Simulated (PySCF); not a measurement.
# C₅H₃F₃: core binding energies at several levels of theory, part 3 of 4

PySCF 2.14.0. Atoms count from 0.

## Step 7: Core-electron binding energies: HF, X2C

The job: settings as JSON, then the geometry in Å.

```
{"job": {"kind": "xps", "xc": "HF"}, "charge": 0, "multiplicity": 1}
F     -2.427897    -0.938030    -0.525281
C     -1.166841    -0.624034    -0.870200
F     -1.173165     0.660203    -1.255417
F     -0.893411    -1.359358    -1.961160
C     -0.208901    -0.876618     0.230942
C      0.527385     0.098081     0.767763
C      0.953443     1.458943     0.852071
C      1.502339     0.593517     1.688890
H     -0.143107    -1.904418     0.590717
H      0.873373     2.478125     0.481246
H      2.197525     0.399393     2.502895
```

Method: delta-SCF UKS HF, pcX-2 on the ionised atom, pcseg-1 elsewhere, spin-free X2C.

The log of the run:

```text
ground state, core basis on atom 0 (F), 158 functions
  cycle   1  E = -489.35718567  |g| = 9.30e-01
  cycle   2  E = -489.50987862  |g| = 5.21e-01
  cycle   3  E = -489.55357653  |g| = 7.95e-02
  cycle   4  E = -489.55561504  |g| = 2.40e-02
  cycle   5  E = -489.55579689  |g| = 5.99e-03
  cycle   6  E = -489.55581111  |g| = 1.92e-03
  cycle   7  E = -489.55581334  |g| = 7.56e-04
  cycle   8  E = -489.55581364  |g| = 1.84e-04
  E(ground) = -489.55581364 Eh
hole in F 1s of atom 0
  cycle   1  E = -463.22129409  |g| = 2.56e+00
  cycle   2  E = -463.88107636  |g| = 1.17e+00
  cycle   3  E = -464.10698649  |g| = 9.56e-02
  cycle   4  E = -464.10946568  |g| = 3.09e-02
  cycle   5  E = -464.10985662  |g| = 1.28e-02
  cycle   6  E = -464.10998495  |g| = 3.72e-03
  cycle   7  E = -464.10999727  |g| = 1.21e-03
  cycle   8  E = -464.10999877  |g| = 5.54e-04
  cycle   9  E = -464.10999924  |g| = 2.53e-04
  E(ion) = -464.10999924 Eh   <S^2> = 0.7618   hole on atom = 1.000   binding energy = 692.416 eV
ground state, core basis on atom 1 (C), 158 functions
  cycle   1  E = -489.51549356  |g| = 7.02e-02
  cycle   2  E = -489.51600763  |g| = 4.01e-02
  cycle   3  E = -489.51624583  |g| = 3.90e-03
  cycle   4  E = -489.51624974  |g| = 7.87e-04
  cycle   5  E = -489.51624997  |g| = 3.48e-04
  E(ground) = -489.51624997 Eh
hole in C 1s of atom 1
  cycle   1  E = -478.02295202  |g| = 1.48e+00
  cycle   2  E = -478.26224809  |g| = 9.59e-01
  cycle   3  E = -478.53395378  |g| = 1.97e-01
  cycle   4  E = -478.54841124  |g| = 4.68e-02
  cycle   5  E = -478.54982942  |g| = 2.23e-02
  cycle   6  E = -478.55065669  |g| = 1.43e-02
  cycle   7  E = -478.55118036  |g| = 8.39e-03
  cycle   8  E = -478.55138360  |g| = 3.86e-03
  cycle   9  E = -478.55142510  |g| = 1.23e-03
  cycle  10  E = -478.55142825  |g| = 6.20e-04
  cycle  11  E = -478.55142924  |g| = 3.59e-04
  E(ion) = -478.55142924 Eh   <S^2> = 0.8074   hole on atom = 1.000   binding energy = 298.368 eV
ground state, core basis on atom 4 (C), 158 functions
  cycle   1  E = -489.50546175  |g| = 3.16e-02
  cycle   2  E = -489.50560001  |g| = 7.31e-03
  cycle   3  E = -489.50561186  |g| = 3.31e-03
  cycle   4  E = -489.50561440  |g| = 6.69e-04
  cycle   5  E = -489.50561462  |g| = 2.55e-04
  E(ground) = -489.50561462 Eh
hole in C 1s of atom 4
  cycle   1  E = -478.27471847  |g| = 1.51e+00
  cycle   2  E = -478.60202246  |g| = 8.43e-01
  cycle   3  E = -478.83957550  |g| = 1.29e-01
  cycle   4  E = -478.84712767  |g| = 3.65e-02
  cycle   5  E = -478.84800612  |g| = 1.71e-02
  cycle   6  E = -478.84845698  |g| = 8.64e-03
  cycle   7  E = -478.84860836  |g| = 4.11e-03
  cycle   8  E = -478.84865075  |g| = 1.87e-03
  cycle   9  E = -478.84866024  |g| = 7.09e-04
  cycle  10  E = -478.84866131  |g| = 2.68e-04
  E(ion) = -478.84866131 Eh   <S^2> = 0.7865   hole on atom = 1.000   binding energy = 289.990 eV
ground state, core basis on atom 5 (C), 158 functions
  cycle   1  E = -489.50749310  |g| = 3.35e-02
  cycle   2  E = -489.50766446  |g| = 1.00e-02
  cycle   3  E = -489.50768601  |g| = 4.38e-03
  cycle   4  E = -489.50769097  |g| = 5.78e-04
  cycle   5  E = -489.50769114  |g| = 2.40e-04
  E(ground) = -489.50769114 Eh
hole in C 1s of atom 5
  cycle   1  E = -478.19564080  |g| = 1.50e+00
  cycle   2  E = -478.45857782  |g| = 9.52e-01
  cycle   3  E = -478.75575953  |g| = 1.41e-01
  cycle   4  E = -478.76563698  |g| = 4.10e-02
  cycle   5  E = -478.76732051  |g| = 2.67e-02
  cycle   6  E = -478.76925091  |g| = 2.40e-02
  cycle   7  E = -478.77134228  |g| = 2.30e-02
  cycle   8  E = -478.77261296  |g| = 2.30e-02
  cycle   9  E = -478.77431614  |g| = 2.27e-02
  cycle  10  E = -478.77824352  |g| = 3.36e-02
  cycle  11  E = -478.78161866  |g| = 3.45e-03
  cycle  12  E = -478.78155730  |g| = 4.68e-03
  cycle  13  E = -478.78166120  |g| = 6.58e-04
  cycle  14  E = -478.78166091  |g| = 6.73e-04
  cycle  15  E = -478.78166290  |g| = 3.15e-04
  E(ion) = -478.78166290 Eh   <S^2> = 1.2413   hole on atom = 1.000   binding energy = 291.870 eV
ground state, core basis on atom 6 (C), 158 functions
  cycle   1  E = -489.50530461  |g| = 3.02e-02
  cycle   2  E = -489.50542661  |g| = 7.62e-03
  cycle   3  E = -489.50543995  |g| = 3.64e-03
  cycle   4  E = -489.50544332  |g| = 5.03e-04
  cycle   5  E = -489.50544349  |g| = 1.91e-04
  E(ground) = -489.50544349 Eh
hole in C 1s of atom 6
  cycle   1  E = -478.19268444  |g| = 1.49e+00
  cycle   2  E = -478.43845427  |g| = 9.75e-01
  cycle   3  E = -478.75697784  |g| = 1.58e-01
  cycle   4  E = -478.76962588  |g| = 4.34e-02
  cycle   5  E = -478.77140263  |g| = 2.55e-02
  cycle   6  E = -478.77311522  |g| = 2.07e-02
  cycle   7  E = -478.77468385  |g| = 1.81e-02
  cycle   8  E = -478.77657047  |g| = 1.69e-02
  cycle   9  E = -478.77892782  |g| = 1.52e-02
  cycle  10  E = -478.78142201  |g| = 1.25e-02
  cycle  11  E = -478.78286398  |g| = 9.09e-03
  cycle  12  E = -478.78361748  |g| = 3.43e-03
  cycle  13  E = -478.78367752  |g| = 1.47e-03
  cycle  14  E = -478.78367772  |g| = 1.11e-03
  cycle  15  E = -478.78368634  |g| = 4.09e-04
  E(ion) = -478.78368634 Eh   <S^2> = 1.3124   hole on atom = 1.000   binding energy = 291.754 eV
ground state, core basis on atom 7 (C), 158 functions
  cycle   1  E = -489.50521454  |g| = 2.89e-02
  cycle   2  E = -489.50531942  |g| = 7.54e-03
  cycle   3  E = -489.50533113  |g| = 3.85e-03
  cycle   4  E = -489.50533477  |g| = 3.39e-04
  E(ground) = -489.50533477 Eh
hole in C 1s of atom 7
  cycle   1  E = -478.19163056  |g| = 1.49e+00
  cycle   2  E = -478.44061545  |g| = 9.72e-01
  cycle   3  E = -478.75660645  |g| = 1.58e-01
  cycle   4  E = -478.76910400  |g| = 4.41e-02
  cycle   5  E = -478.77085696  |g| = 2.54e-02
  cycle   6  E = -478.77248128  |g| = 2.04e-02
  cycle   7  E = -478.77401633  |g| = 1.76e-02
  cycle   8  E = -478.77585505  |g| = 1.64e-02
  cycle   9  E = -478.77808543  |g| = 1.49e-02
  cycle  10  E = -478.78043854  |g| = 1.25e-02
  cycle  11  E = -478.78195037  |g| = 9.00e-03
  cycle  12  E = -478.78270530  |g| = 3.20e-03
  cycle  13  E = -478.78274647  |g| = 1.88e-03
  cycle  14  E = -478.78273606  |g| = 1.77e-03
  cycle  15  E = -478.78275866  |g| = 7.07e-04
  cycle  16  E = -478.78276120  |g| = 2.37e-04
  E(ion) = -478.78276120 Eh   <S^2> = 1.3040   hole on atom = 1.000   binding energy = 291.776 eV
```

It took 39 s on 1 thread of Arm Neoverse V2, shared host; peak memory 0.57 GiB.

Binding energies by hole, beside the orbital energy of the ground state; the difference holds orbital relaxation and, for a density functional, its self-interaction error:

```
     hole  stands for                      environment          ΔSCF (eV)  −ε (eV)   ⟨S²⟩
F1s on F0  F0, F2, F3          fluorine of a CF3 group             692.42    716.6  0.762
C1s on C1          C1                       CF3 carbon             298.37    312.7  0.807
C1s on C4          C4                        alkene CH             289.99    305.6  0.787
C1s on C5          C5  fully substituted alkene carbon  291.87 (doubtful)    307.8  1.241
C1s on C6          C6                        alkene CH  291.75 (doubtful)    307.8  1.312
C1s on C7          C7                        alkene CH  291.78 (doubtful)    307.9  1.304
```

Each hole run stands for the others of its class of like atoms.

Doubtful: the ion did not converge, its hole moved, or its ⟨S²⟩ is well above 0.75.

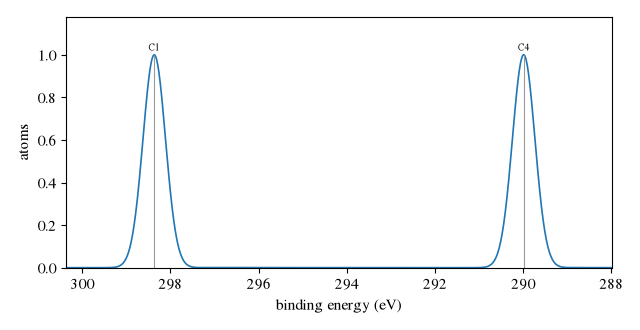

The C1s photoelectron lines, weighted by the number of atoms. Only 2 of the 5 C atoms are covered by sound results. Lines are broadened to a width of 0.60 eV (Gaussian).

## Step 8: Core holes by ΔSCF: SCAN, X2C

Same as in step 7 but for these lines:

```diff
@@ -1,2 +1,2 @@
-{"job": {"kind": "xps", "xc": "HF"}, "charge": 0, "multiplicity": 1}
+{"job": {"kind": "xps", "basis": "pcX-1"}, "charge": 0, "multiplicity": 1}
 F     -2.427897    -0.938030    -0.525281
```

Level: delta-SCF UKS SCAN, pcX-1 on the ionised atom, pcseg-1 elsewhere, spin-free X2C.

The log of the run:

```text
ground state, core basis on atom 0 (F), 137 functions
  cycle   1  E = -491.69132129  |g| = 8.79e-01
  cycle   2  E = -491.51738806  |g| = 1.39e+00
  cycle   3  E = -491.82100789  |g| = 1.11e-01
  cycle   4  E = -491.82341163  |g| = 4.82e-02
  cycle   5  E = -491.82386672  |g| = 2.06e-02
  cycle   6  E = -491.82398065  |g| = 5.46e-03
  cycle   7  E = -491.82398661  |g| = 3.26e-03
  cycle   8  E = -491.82398936  |g| = 5.65e-04
  cycle   9  E = -491.82399130  |g| = 2.18e-04
  E(ground) = -491.82572749 Eh
hole in F 1s of atom 0
  cycle   1  E = -465.46936455  |g| = 2.57e+00
  cycle   2  E = -464.76352747  |g| = 2.38e+00
  cycle   3  E = -466.07237494  |g| = 7.56e-01
  cycle   4  E = -466.27226590  |g| = 4.12e-01
  cycle   5  E = -466.33497325  |g| = 1.27e-01
  cycle   6  E = -466.34094254  |g| = 4.39e-02
  cycle   7  E = -466.34178110  |g| = 1.28e-02
  cycle   8  E = -466.34185689  |g| = 3.71e-03
  cycle   9  E = -466.34186312  |g| = 1.09e-03
  cycle  10  E = -466.34186240  |g| = 5.92e-04
  cycle  11  E = -466.34186340  |g| = 1.68e-04
  E(ion) = -466.35096208 Eh   <S^2> = 0.7570   hole on atom = 1.000   binding energy = 693.204 eV
ground state, core basis on atom 1 (C), 137 functions
  cycle   1  E = -491.82423930  |g| = 3.65e-02
  cycle   2  E = -491.82402336  |g| = 4.91e-02
  cycle   3  E = -491.82442614  |g| = 8.97e-03
  cycle   4  E = -491.82443509  |g| = 3.71e-03
  cycle   5  E = -491.82443854  |g| = 1.24e-03
  cycle   6  E = -491.82443753  |g| = 2.53e-04
  E(ground) = -491.82335036 Eh
hole in C 1s of atom 1
  cycle   1  E = -480.34989219  |g| = 1.50e+00
  cycle   2  E = -474.47544714  |g| = 3.41e+00
  cycle   3  E = -480.50624994  |g| = 8.30e-01
  cycle   4  E = -480.77110352  |g| = 5.34e-01
  cycle   5  E = -480.87822553  |g| = 1.33e-01
  cycle   6  E = -480.88238808  |g| = 8.78e-02
  cycle   7  E = -480.88520297  |g| = 1.76e-02
  cycle   8  E = -480.88531592  |g| = 6.03e-03
  cycle   9  E = -480.88533020  |g| = 3.62e-03
  cycle  10  E = -480.88533693  |g| = 1.34e-03
  cycle  11  E = -480.88533781  |g| = 8.13e-04
  cycle  12  E = -480.88533946  |g| = 4.50e-04
  E(ion) = -480.88732188 Eh   <S^2> = 0.7723   hole on atom = 1.000   binding energy = 297.584 eV
ground state, core basis on atom 4 (C), 137 functions
  cycle   1  E = -491.82779017  |g| = 4.47e-02
  cycle   2  E = -491.82740777  |g| = 5.98e-02
  cycle   3  E = -491.82815993  |g| = 9.46e-03
  cycle   4  E = -491.82817725  |g| = 5.46e-03
  cycle   5  E = -491.82818473  |g| = 1.79e-03
  cycle   6  E = -491.82818554  |g| = 1.90e-04
  E(ground) = -491.82821468 Eh
hole in C 1s of atom 4
  cycle   1  E = -480.58290207  |g| = 1.52e+00
  cycle   2  E = -479.64295572  |g| = 1.98e+00
  cycle   3  E = -481.03503893  |g| = 5.14e-01
  cycle   4  E = -481.11904576  |g| = 2.92e-01
  cycle   5  E = -481.15524940  |g| = 6.58e-02
  cycle   6  E = -481.15683279  |g| = 1.82e-02
  cycle   7  E = -481.15702176  |g| = 4.61e-03
  cycle   8  E = -481.15703505  |g| = 2.91e-03
  cycle   9  E = -481.15703953  |g| = 1.46e-03
  cycle  10  E = -481.15704031  |g| = 7.61e-04
  cycle  11  E = -481.15704022  |g| = 2.48e-04
  E(ion) = -481.15839938 Eh   <S^2> = 0.7699   hole on atom = 1.000   binding energy = 290.340 eV
ground state, core basis on atom 5 (C), 137 functions
  cycle   1  E = -491.82688489  |g| = 4.44e-02
  cycle   2  E = -491.82557419  |g| = 8.19e-02
  cycle   3  E = -491.82730145  |g| = 8.68e-03
  cycle   4  E = -491.82731651  |g| = 5.16e-03
  cycle   5  E = -491.82732155  |g| = 1.20e-03
  cycle   6  E = -491.82732129  |g| = 1.87e-04
  E(ground) = -491.82704217 Eh
hole in C 1s of atom 5
  cycle   1  E = -480.52075499  |g| = 1.51e+00
  cycle   2  E = -479.46682840  |g| = 2.05e+00
  cycle   3  E = -480.97551011  |g| = 5.18e-01
  cycle   4  E = -481.02801874  |g| = 3.64e-01
  cycle   5  E = -481.08648652  |g| = 1.35e-01
  cycle   6  E = -481.09547037  |g| = 5.11e-02
  cycle   7  E = -481.09673442  |g| = 1.56e-02
  cycle   8  E = -481.09708977  |g| = 1.03e-02
  cycle   9  E = -481.09740722  |g| = 7.76e-03
  cycle  10  E = -481.09757292  |g| = 5.35e-03
  cycle  11  E = -481.09761962  |g| = 2.87e-03
  cycle  12  E = -481.09763173  |g| = 2.64e-03
  cycle  13  E = -481.09763499  |g| = 5.57e-04
  cycle  14  E = -481.09763544  |g| = 2.30e-04
  E(ion) = -481.09700916 Eh   <S^2> = 0.8631   hole on atom = 1.000   binding energy = 291.979 eV
ground state, core basis on atom 6 (C), 137 functions
  cycle   1  E = -491.82685601  |g| = 4.39e-02
  cycle   2  E = -491.82578233  |g| = 7.79e-02
  cycle   3  E = -491.82726095  |g| = 1.04e-02
  cycle   4  E = -491.82728503  |g| = 5.80e-03
  cycle   5  E = -491.82729231  |g| = 1.32e-03
  cycle   6  E = -491.82729253  |g| = 3.30e-04
  E(ground) = -491.82737208 Eh
hole in C 1s of atom 6
  cycle   1  E = -480.51229689  |g| = 1.51e+00
  cycle   2  E = -478.94810329  |g| = 2.18e+00
  cycle   3  E = -480.82371906  |g| = 7.03e-01
  cycle   4  E = -480.99933705  |g| = 4.13e-01
  cycle   5  E = -481.08426923  |g| = 1.48e-01
  cycle   6  E = -481.09287841  |g| = 4.99e-02
  cycle   7  E = -481.09395734  |g| = 1.79e-02
  cycle   8  E = -481.09424266  |g| = 1.01e-02
  cycle   9  E = -481.09446948  |g| = 7.54e-03
  cycle  10  E = -481.09470611  |g| = 5.48e-03
  cycle  11  E = -481.09484263  |g| = 3.48e-03
  cycle  12  E = -481.09488070  |g| = 3.44e-03
  cycle  13  E = -481.09489955  |g| = 1.37e-03
  cycle  14  E = -481.09490952  |g| = 8.67e-04
  cycle  15  E = -481.09491016  |g| = 5.02e-04
  cycle  16  E = -481.09491110  |g| = 2.28e-04
  E(ion) = -481.09484011 Eh   <S^2> = 0.9533   hole on atom = 1.000   binding energy = 292.047 eV
ground state, core basis on atom 7 (C), 137 functions
  cycle   1  E = -491.82687532  |g| = 5.48e-02
  cycle   2  E = -491.82414772  |g| = 1.16e-01
  cycle   3  E = -491.82758341  |g| = 4.45e-03
  cycle   4  E = -491.82758963  |g| = 3.23e-03
  cycle   5  E = -491.82758788  |g| = 1.42e-03
  cycle   6  E = -491.82759102  |g| = 3.62e-04
  E(ground) = -491.82747205 Eh
hole in C 1s of atom 7
  cycle   1  E = -480.51183979  |g| = 1.51e+00
  cycle   2  E = -478.04734898  |g| = 2.50e+00
  cycle   3  E = -480.74139524  |g| = 8.31e-01
  cycle   4  E = -481.01258855  |g| = 4.26e-01
  cycle   5  E = -481.07689267  |g| = 2.00e-01
  cycle   6  E = -481.09228020  |g| = 5.26e-02
  cycle   7  E = -481.09363973  |g| = 2.35e-02
  cycle   8  E = -481.09398406  |g| = 1.13e-02
  cycle   9  E = -481.09421474  |g| = 7.24e-03
  cycle  10  E = -481.09436652  |g| = 5.65e-03
  cycle  11  E = -481.09449576  |g| = 3.40e-03
  cycle  12  E = -481.09454025  |g| = 3.20e-03
  cycle  13  E = -481.09455256  |g| = 1.32e-03
  cycle  14  E = -481.09456016  |g| = 5.99e-04
  cycle  15  E = -481.09455975  |g| = 3.10e-04
  E(ion) = -481.09434821 Eh   <S^2> = 0.9354   hole on atom = 1.000   binding energy = 292.063 eV
```

Wall time 39 s (1 thread of Arm Neoverse V2, shared host); peak memory 0.45 GiB.

Binding energies by hole, beside the orbital energy of the ground state; the difference holds orbital relaxation and, for a density functional, its self-interaction error:

```
     hole  stands for                      environment          ΔSCF (eV)  −ε (eV)   ⟨S²⟩
F1s on F0  F0, F2, F3          fluorine of a CF3 group             693.20    666.6  0.757
C1s on C1          C1                       CF3 carbon             297.58    279.9  0.772
C1s on C4          C4                        alkene CH             290.34    273.6  0.770
C1s on C5          C5  fully substituted alkene carbon  291.98 (doubtful)    275.3  0.863
C1s on C6          C6                        alkene CH  292.05 (doubtful)    275.5  0.953
C1s on C7          C7                        alkene CH  292.06 (doubtful)    275.6  0.935
```

Each hole run stands for the others of its class of like atoms.

Doubtful: the ion did not converge, its hole moved, or its ⟨S²⟩ is well above 0.75.

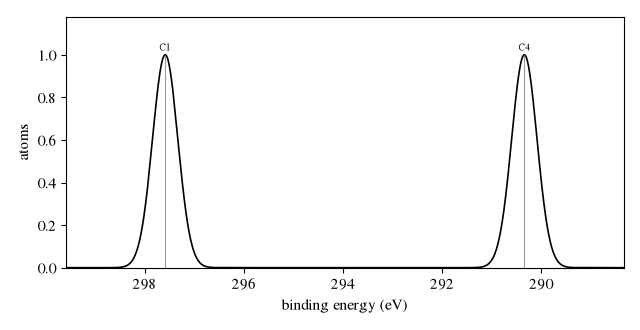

The C1s photoelectron lines, weighted by the number of atoms. Only 2 of the 5 C atoms are covered by sound results. Lines are broadened to a width of 0.60 eV (Gaussian).

[end of part 3 of 4]
